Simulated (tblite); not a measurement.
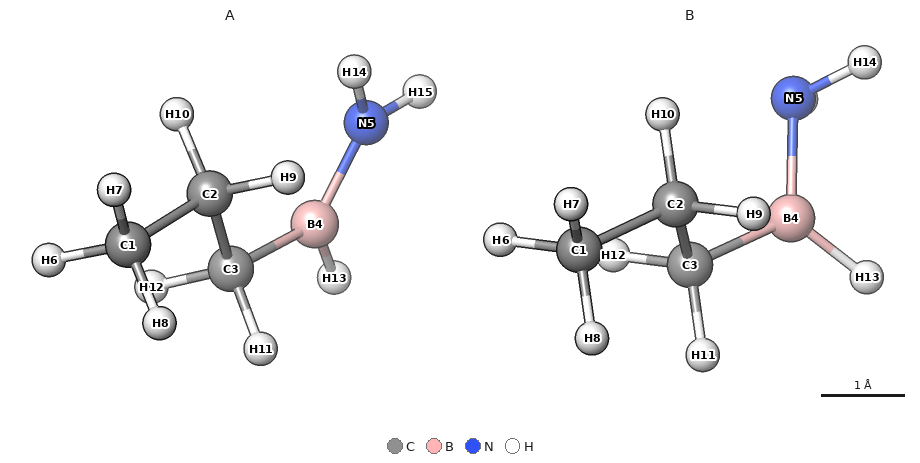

Two geometries of C₃H₁₀BN, drawn at one scale. One is the start of a relaxation, the other its converged end. Style: ball-and-stick. Shown from a free direction.

Method: GFN2-xTB geometry optimisation, gas phase in tblite. 

> Which one is relaxed?

Structure A is the relaxed one. The energy falls by 119.4 kJ/mol in 202 geometry steps. The atom that moves furthest after the best rigid fit is H13 (1.33 Å). By element the largest moves are H 1.33 Å, N 0.57 Å, B 0.37 Å, C 0.22 Å. Some distances before and after: B4–N5 1.518 → 1.380 Å, N5–H14 1.035 → 1.007 Å, C1–H7 1.116 → 1.089 Å, C1–H6 1.113 → 1.088 Å. Among the angles between lasting bonds that change: B4–N5–H15 107.0° → 123.9°, B4–N5–H14 107.8° → 123.5°, H14–N5–H15 107.1° → 112.6°. Among other motions, groups turn about C3–B4 by about 60°.

Cost: the GFN2-xTB geometry optimisation behind this (15 atoms in its input) needed 1.4 s of wall time on one thread of Arm Neoverse N1, with a peak memory of 0.18 GiB. The host was shared with other jobs.
